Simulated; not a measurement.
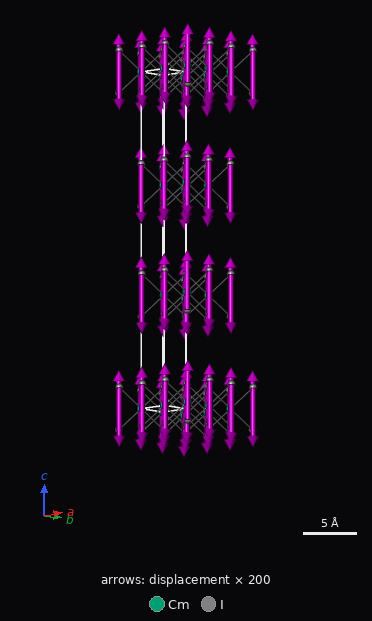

A relaxation of crystalline CmI₂ (built on the CdCl2 type) (coarse preliminary run). The starting structure is drawn; purple arrows show the displacements (the part carried along by the change of the cell is left out), 200 times their true length.

Style: ball-and-stick. Shown: the conventional cell (3 times the calculation's cell), repeated 2 × 2 × 1 with one cell outlined, from a free direction. Lengths and directions refer to the drawn axes.

Case: volume 55.109 Å^3/atom.

All numbers below come from an electronic-structure code, DFT PBEsol, scalar-relativistic, plane waves, PAW. Set-up: plane-wave cutoff 420 eV; k-point mesh 4 × 4 × 4; occupations gaussian; smearing width 0.05 eV; collinear spin; cell relaxed at fixed volume; force threshold 0.01 eV/Å; at most 40 steps.

Atoms of which element are displaced furthest, and by how much?

Iodine: up to 0.029 Å, against 0.000 Å for curium.

Describe the change and its energy.

The energy falls by 7.0 meV per cell of the calculation in 4 accepted moves (5 points after the start). The largest force component goes from 0.025 to 0.0033 eV/Å. The pressure goes from −0.15 to 0.00 GPa. The SCF was repeated once at an unchanged geometry on a basis and grid sized afresh for the cell, which shifted the energy by 0.1 meV per cell of the calculation at most. The largest moves relative to the cell, 0.029 Å, are those of I atoms. Cm stays in place. The drawn cell changes at constant volume: a = b 4.227 → 4.144 Å (−2.0 %), c 32.047 → 33.344 Å (+4.0 %). Near-neighbour distances that change, for instance: Cm–I 3.099 → 3.092 Å. The space group stays R-3m (No. 166). The run may lie on a higher electronic state than the lowest, so the end point isn't shown to be the ground-state structure.

Time and hardware: the PBEsol fixed-volume relaxation behind this (3 atoms in its input) took 24 s (wall time) on 4 threads (processor not recorded). The command was `dft run input.yaml --threads 4 --pin off --max-ram 4096MiB --backend cpu --events-out ev --progress --plain --runs-dir out`. The program was a development build.
